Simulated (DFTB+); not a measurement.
# HNO (nitroxyl): DFTB2

What is the energy change on altering one bond length of HNO (nitroxyl) at DFTB2? 

The calculation is run with DFTB+ 25.1.

5 further runs of the same task are left out: 5 set aside as unsound or not needed.

## 1. The system as given

HNO: 3 atoms, total charge 0, spin state singlet. As SMILES, `N=O`. Geometry: relaxed at PBE0-D4/def2-TZVP.

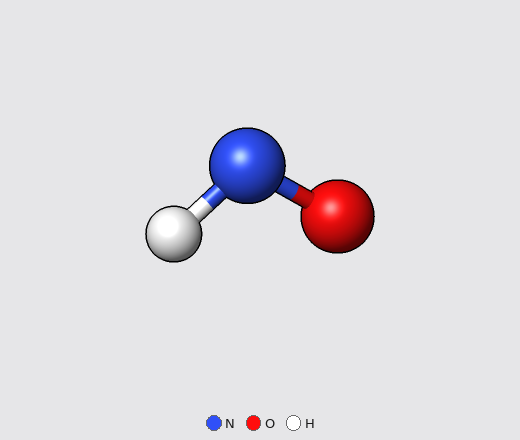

The structure, seen from a chosen angle (nitrogen blue, oxygen red, hydrogen white).

## 2. Energy and gradient at DFTB2

The input, start.gen:

```
3 C
N O H
   1  1     -0.283700      0.312790     -0.117160
   2  2      0.755300      0.397200      0.456500
   3  3     -0.471600     -0.709980     -0.339350
```

The input, dftb_in.hsd:

```
# DFTB2 energy and gradient
Geometry = GenFormat {
  <<< "start.gen"
}

Hamiltonian = DFTB {
  SCC = Yes
  SlaterKosterFiles = Type2FileNames {
    Prefix = "slakos/"
    Separator = ""
    Suffix = ".spl"
    LowerCaseTypeName = Yes
  }
  MaxAngularMomentum = {
    N = "p"
    O = "p"
    H = "s"
  }
  SCCTolerance = 1e-08
  MaxSCCIterations = 300
  Filling = Fermi {
    Temperature [K] = 300
  }
  SpinPolarisation = Colinear {
    UnpairedElectrons = 0
  }
  SpinConstants = {
    ShellResolvedSpin = No
    N = -0.026
    O = -0.028
    H = -0.072
  }
}

Analysis = {
  PrintForces = Yes
}

Options = {
  WriteResultsTag = Yes
}

ParserOptions = {
  ParserVersion = 14
}
```

The run is started by

```
$ dftb+ > run.log
```

The program printed:

```text
|  DFTB+ development version (commit: a23bfb2)

Reading input file 'dftb_in.hsd'
Parser version: 14

--------------------------------------------------------------------------------
Reading SK-files:
./slakos/nn.spl
./slakos/no.spl
./slakos/nh.spl
./slakos/oo.spl
./slakos/oh.spl
./slakos/hh.spl
Done.

Processed input in HSD format written to 'dftb_pin.hsd'

Starting initialization...
--------------------------------------------------------------------------------
OpenMP threads:              1
Chosen random seed:          389282030
Current stacksize:           unlimited
Mode:                        Static calculation
Self consistent charges:     Yes
SCC-tolerance:                 0.100000E-07
Max. scc iterations:                    300
Shell resolved Hubbard:      No
Spin polarisation:           Yes
Nr. of up electrons:             6.000000
Nr. of down electrons:           6.000000
Periodic boundaries:         No
Electronic solver:           Relatively robust
Mixer:                       Broyden mixer
Mixing parameter:                  0.200000
Nr. of chrg. vec. in memory:            300
Max. SCC-cycles:                        300
Electronic temperature:              0.950045E-03 H      0.258520E-01 eV
Initial charges:             Set automatically (system chrg:   0.000E+00)
Included shells:             N:  s, p
                             O:  s, p
                             H:  s
Spin coupling constants:     N   1(s)-1(s):  -0.260000E-01
                             N   1(s)-2(p):  -0.260000E-01
                             N   2(p)-1(s):  -0.260000E-01
                             N   2(p)-2(p):  -0.260000E-01
                             O   1(s)-1(s):  -0.280000E-01
                             O   1(s)-2(p):  -0.280000E-01
                             O   2(p)-1(s):  -0.280000E-01
                             O   2(p)-2(p):  -0.280000E-01
                             H   1(s)-1(s):  -0.720000E-01
Extra options:
                             Mulliken analysis
                             Force calculation
Force type                   original

--------------------------------------------------------------------------------

***  Geometry step: 0

 iSCC Total electronic   Diff electronic      SCC error
    1   -0.62023394E+01    0.00000000E+00    0.28901642E+00
    2   -0.61907607E+01   -0.62023394E+01    0.23766083E+00
    3   -0.62078345E+01    0.11578682E-01    0.12004716E+00
    4   -0.62136529E+01   -0.17073793E-01    0.10268405E-01
    5   -0.62136668E+01   -0.58184491E-02    0.11865186E-02
    6   -0.62136670E+01   -0.13870522E-04    0.25079137E-04
    7   -0.62136670E+01   -0.18964924E-06    0.24908259E-05
    8   -0.62136670E+01   -0.37097436E-10    0.22393936E-08

Total Energy:                       -5.9874362005 H         -162.9264 eV
Extrapolated to 0K:                 -5.9874362005 H         -162.9264 eV
Total Mermin free energy:           -5.9874362005 H         -162.9264 eV
Force related energy:               -5.9874362005 H         -162.9264 eV

--------------------------------------------------------------------------------
--------------------------------------------------------------------------------
--------------------------------------------------------------------------------
Missing                                +       0.00 (100.0%)       0.00 (100.0%)
Total                                  =       0.00 (100.0%)       0.00 (100.0%)
--------------------------------------------------------------------------------
```

detailed.out:

```text
Fermi distribution function

Calculation with static geometry

********************************************************************************
 iSCC Total electronic   Diff electronic      SCC error
    8   -0.62136670E+01   -0.37097436E-10    0.22393936E-08
********************************************************************************

 Total charge:    -0.00000000

 Atomic gross charges (e)
 Atom           Charge
    1       0.02630983
    2      -0.15104616
    3       0.12473633

Nr. of electrons (up):      6.00000000
Atom populations (up)
 Atom       Population
    1       2.48684509
    2       3.07552308
    3       0.43763183

l-shell populations (up)
 Atom Sh.   l       Population
    1   1   0       0.76812399
    1   2   1       1.71872110
    2   1   0       0.88288425
    2   2   1       2.19263883
    3   1   0       0.43763183

[... 41 lines left out ...]
Band energy:                        -3.0066337645 H          -81.8147 eV
[... 7 lines left out ...]
Band energy:                        -3.0066337645 H          -81.8147 eV
[... 5 lines left out ...]
Energy H0:                          -6.2184470725 H         -169.2126 eV
Energy SCC:                          0.0047800827 H            0.1301 eV
Energy SPIN:                         0.0000000000 H            0.0000 eV
Total Electronic energy:            -6.2136669899 H         -169.0825 eV
Repulsive energy:                    0.2262307893 H            6.1561 eV
Total energy:                       -5.9874362005 H         -162.9264 eV
Extrapolated to 0:                  -5.9874362005 H         -162.9264 eV
Total Mermin free energy:           -5.9874362005 H         -162.9264 eV
Force related energy:               -5.9874362005 H         -162.9264 eV

Non-constrained calculation

SCC converged

Total Forces
    1     -0.023904276636      0.014213830607     -0.011298869150
    2      0.030768488179      0.005662155856      0.017359907600
    3     -0.006864211543     -0.019875986463     -0.006061038450

Maximal derivative component:        0.307685E-01 au

Dipole moment:   -0.34085917   -0.26517842   -0.21611720 au
Dipole moment:   -0.86637767   -0.67401636   -0.54931518 Debye
```

Run time: 0.04 s. Hardware: 1 thread of Intel Xeon 6975P-C (Granite Rapids), shared host.

## 3. The distorted shape at the same level

The input, geo.xyz:

```xyz
3

N     -0.227324     0.619652    -0.050496
O      0.811676     0.704062     0.523164
H     -0.471600    -0.709980    -0.339350
```

The input, dftb_in.hsd:

```
# DFTB2 energy and gradient
Geometry = xyzFormat {
  <<< "geo.xyz"
}

Hamiltonian = DFTB {
  SCC = Yes
  SlaterKosterFiles = Type2FileNames {
    Prefix = "slakos/"
    Separator = ""
    Suffix = ".spl"
    LowerCaseTypeName = Yes
  }
  MaxAngularMomentum {
    N = "p"
    O = "p"
    H = "s"
  }
  SCCTolerance = 1e-08
  MaxSCCIterations = 300
  Filling = Fermi {
    Temperature [Kelvin] = 300
  }
  SpinPolarisation = Colinear {
    UnpairedElectrons = 0
  }
  SpinConstants {
    ShellResolvedSpin = No
    N = -0.026
    O = -0.028
    H = -0.072
  }
}

Analysis {
  PrintForces = Yes
}

Options {
  WriteResultsTag = Yes
}

ParserOptions {
  ParserVersion = 14
}
```

The run is started by

```
$ dftb+ > dftb.out
```

The program printed:

```text
|  DFTB+ development version (commit: a23bfb2)

Reading input file 'dftb_in.hsd'
Parser version: 14

--------------------------------------------------------------------------------
Reading SK-files:
./slakos/nn.spl
./slakos/no.spl
./slakos/nh.spl
./slakos/oo.spl
./slakos/oh.spl
./slakos/hh.spl
Done.

Processed input in HSD format written to 'dftb_pin.hsd'

Starting initialization...
--------------------------------------------------------------------------------
OpenMP threads:              1
Chosen random seed:          389282086
Current stacksize:           unlimited
Mode:                        Static calculation
Self consistent charges:     Yes
SCC-tolerance:                 0.100000E-07
Max. scc iterations:                    300
Shell resolved Hubbard:      No
Spin polarisation:           Yes
Nr. of up electrons:             6.000000
Nr. of down electrons:           6.000000
Periodic boundaries:         No
Electronic solver:           Relatively robust
Mixer:                       Broyden mixer
Mixing parameter:                  0.200000
Nr. of chrg. vec. in memory:            300
Max. SCC-cycles:                        300
Electronic temperature:              0.950045E-03 H      0.258520E-01 eV
[... 1 set-up line as earlier in the session ...]
Included shells:             N:  s, p
                             O:  s, p
                             H:  s
Spin coupling constants:     N   1(s)-1(s):  -0.260000E-01
                             N   1(s)-2(p):  -0.260000E-01
                             N   2(p)-1(s):  -0.260000E-01
                             N   2(p)-2(p):  -0.260000E-01
                             O   1(s)-1(s):  -0.280000E-01
                             O   1(s)-2(p):  -0.280000E-01
                             O   2(p)-1(s):  -0.280000E-01
                             O   2(p)-2(p):  -0.280000E-01
                             H   1(s)-1(s):  -0.720000E-01
Extra options:
                             Mulliken analysis
                             Force calculation
Force type                   original

--------------------------------------------------------------------------------

***  Geometry step: 0

 iSCC Total electronic   Diff electronic      SCC error
    1   -0.61669534E+01    0.00000000E+00    0.23204419E+00
    2   -0.61568709E+01   -0.61669534E+01    0.19150687E+00
    3   -0.61694788E+01    0.10082460E-01    0.92873310E-01
    4   -0.61726738E+01   -0.12607834E-01    0.73679678E-02
    5   -0.61726884E+01   -0.31950141E-02    0.21809480E-02
    6   -0.61726907E+01   -0.14621392E-04    0.91017368E-04
    7   -0.61726907E+01   -0.23062039E-05    0.27675012E-04
    8   -0.61726907E+01   -0.49944582E-09    0.12851055E-07
    9   -0.61726907E+01   -0.97691188E-09    0.37962966E-10

Total Energy:                       -5.9727864369 H         -162.5278 eV
Extrapolated to 0K:                 -5.9727864369 H         -162.5278 eV
Total Mermin free energy:           -5.9727864369 H         -162.5278 eV
Force related energy:               -5.9727864369 H         -162.5278 eV

--------------------------------------------------------------------------------
--------------------------------------------------------------------------------
--------------------------------------------------------------------------------
Missing                                +       0.00 (100.0%)       0.00 (100.0%)
Total                                  =       0.00 (100.0%)       0.00 (100.0%)
--------------------------------------------------------------------------------
```

detailed.out:

```text
Fermi distribution function

Calculation with static geometry

********************************************************************************
 iSCC Total electronic   Diff electronic      SCC error
    9   -0.61726907E+01   -0.97691188E-09    0.37962966E-10
********************************************************************************

 Total charge:    -0.00000000

 Atomic gross charges (e)
 Atom           Charge
    1       0.11726910
    2      -0.09213637
    3      -0.02513273

Nr. of electrons (up):      6.00000000
Atom populations (up)
 Atom       Population
    1       2.44136545
    2       3.04606819
    3       0.51256636

l-shell populations (up)
 Atom Sh.   l       Population
    1   1   0       0.81319858
    1   2   1       1.62816687
    2   1   0       0.88404537
    2   2   1       2.16202282
    3   1   0       0.51256636

[... 41 lines left out ...]
Band energy:                        -3.0834325344 H          -83.9045 eV
[... 7 lines left out ...]
Band energy:                        -3.0834325344 H          -83.9045 eV
[... 5 lines left out ...]
Energy H0:                          -6.1742038116 H         -168.0086 eV
Energy SCC:                          0.0015130853 H            0.0412 eV
Energy SPIN:                         0.0000000000 H            0.0000 eV
Total Electronic energy:            -6.1726907264 H         -167.9675 eV
Repulsive energy:                    0.1999042894 H            5.4397 eV
Total energy:                       -5.9727864369 H         -162.5278 eV
Extrapolated to 0:                  -5.9727864369 H         -162.5278 eV
Total Mermin free energy:           -5.9727864369 H         -162.5278 eV
Force related energy:               -5.9727864369 H         -162.5278 eV

Non-constrained calculation

SCC converged

Total Forces
    1      0.038032881281     -0.034436994234      0.016587205910
    2     -0.043939182023     -0.002454640470     -0.024128919082
    3      0.005906300742      0.036891634704      0.007541713171

Maximal derivative component:        0.439392E-01 au

Dipole moment:   -0.16930125    0.04845266   -0.08616255 au
Dipole moment:   -0.43032088    0.12315439   -0.21900338 Debye
```

It took 0.04 s on 1 thread of Intel Xeon 6975P-C (Granite Rapids), shared host.

## 4. Outcome

At DFTB2:

| quantity | value |
| --- | --- |
| first shape: total energy | -5.98744 Eh |
| first shape: dipole moment | 1.23 D |
| first shape: HOMO energy | -5.05 eV |
| first shape: LUMO energy | -3.24 eV |
| first shape: HOMO–LUMO gap | 1.81 eV |
| first shape: largest force on an atom | 1.840 eV/Å |
| distorted shape: total energy | -5.97279 Eh |
| distorted shape: dipole moment | 0.50 D |
| distorted shape: HOMO energy | -5.77 eV |
| distorted shape: LUMO energy | -3.73 eV |
| distorted shape: HOMO–LUMO gap | 2.03 eV |
| distorted shape: largest force on an atom | 2.773 eV/Å |
| energy change with the N1–H3 bond stretched from 1.063 to 1.382 Å | 0.399 eV |

In words: With the N1–H3 bond stretched from 1.063 to 1.382 Å the energy rises by 0.40 eV (9.2 kcal/mol). The first shape isn't relaxed at this level, so the change isn't measured from a minimum. The largest force (first shape) is 1.84 eV/Å: the shape isn't a stationary point for this species at this level. The dipole (first shape) comes from point charges on the atoms alone, without atomic dipoles, so it is partial. Mulliken charges (first shape) run from -0.15 on O2 to +0.12 on H3. The dipole (distorted shape) comes from point charges on the atoms alone, without atomic dipoles, so it is partial.
